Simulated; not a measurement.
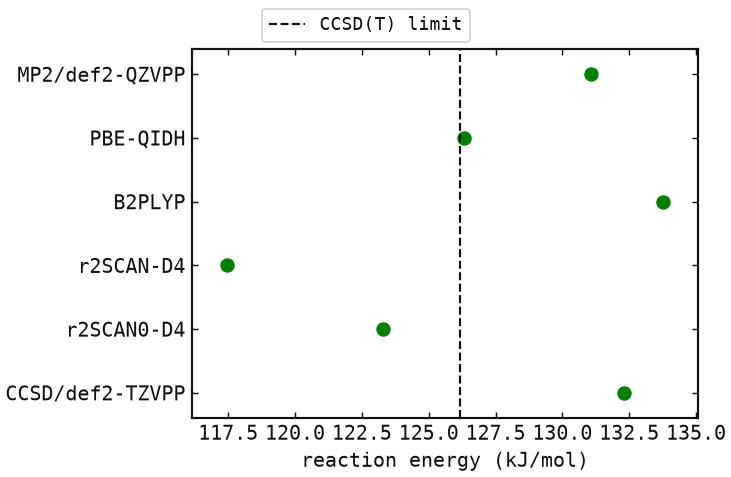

Electronic reaction energy of AlB₂H₅O (BB[O][AlH2]) + CH₆Si (C[SiH3]) → CH₈B₂Si (BB[SiH2]C) + AlH₃O ([OH][AlH2]) (SMILES in brackets) at several levels (functionals in def2-TZVPP unless a basis is named), isolated molecules at PBE0-D4 triple-zeta geometries, minima by their frequencies, no zero-point or thermal terms. The line is frozen-core CCSD(T) at the basis limit (MP2 extrapolated from triple and quadruple zeta, plus CCSD(T) less MP2 in a smaller set). PBE-QIDH and B2PLYP hold a correlation term that converges slowly with the basis, so part of the distance to the limit is basis error. No dispersion term is added to PBE-QIDH and B2PLYP. The distance of MP2/def2-QZVPP and CCSD/def2-TZVPP to the limit includes basis error.

> What do zero-point energy and temperature add?

Zero-point change 2.1 kJ/mol; at 298.15 K and 1 bar the CCSD(T) limit plus thermal terms gives an enthalpy of reaction of 128.9 and a free energy of 124.8 kJ/mol (harmonic PBE0-D4 modes, ideal gas).

> Give the values.

| level | kJ/mol | less CCSD(T) limit |
| --- | --- | --- |
| MP2/def2-QZVPP | 131.1 | 4.9 |
| PBE-QIDH | 126.3 | 0.2 |
| B2PLYP | 133.8 | 7.6 |
| r2SCAN-D4 | 117.4 | −8.7 |
| r2SCAN0-D4 | 123.3 | −2.9 |
| CCSD/def2-TZVPP | 132.3 | 6.1 |
| CCSD(T) limit | 126.2 | 0.0 |

Known limits of this run: one conformer of each flexible molecule.
